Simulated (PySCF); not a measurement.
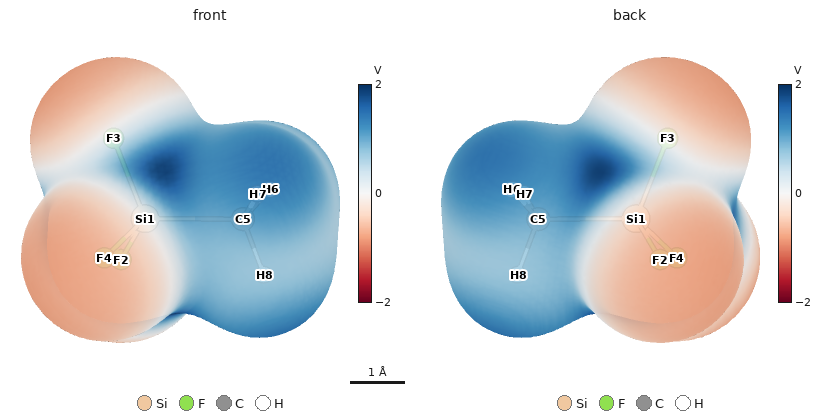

*CH$_{3}$F$_{3}$Si (SMILES C[Si](F)(F)F). The electrostatic potential painted on the density surface at 0.002 e/bohr³, seen from the front and from behind; the colour scale runs from red (negative) to blue (positive).*

Geometry: PBE0-D3(BJ)/def2-SVP.

Method: PySCF 2.14.0, PBE0/pcSseg-2, SCF density, gas phase, non-relativistic.

Input

```
{"job": {"kind": "nmr", "xc": "PBE0", "basis": "pcSseg-2"}, "charge": 0, "multiplicity": 1}
Si    -0.788386     0.249968    -0.060535
F     -1.708644    -0.804710    -0.845006
F     -0.914499     1.649110    -0.835523
F     -1.449337     0.455110     1.386474
C      0.952110    -0.307051     0.061428
H      1.404974    -0.386491    -0.937732
H      1.541455     0.407048     0.655446
H      1.009021    -1.292187     0.547706
```

Launched as:

```sh
OMP_NUM_THREADS=1 python cluster_run.py task.json out
```

### Describe the electrostatic potential map.

The most negative region (about −0.8 V, or −18 kcal/mol for a unit charge) lies over F2, F3 and F4, the most positive (about +1.9 V, or +44 kcal/mol for a unit charge) over Si1.

### What dipole moment does the calculation give?

Its dipole moment is 2.68 D.

Cost: the PBE0/pcSseg-2 NMR shielding run behind this (8 atoms in its input) took 17 s on one thread of Intel Xeon 6975P-C, with a peak memory of 0.86 GiB. The host was shared, so the time is rough.
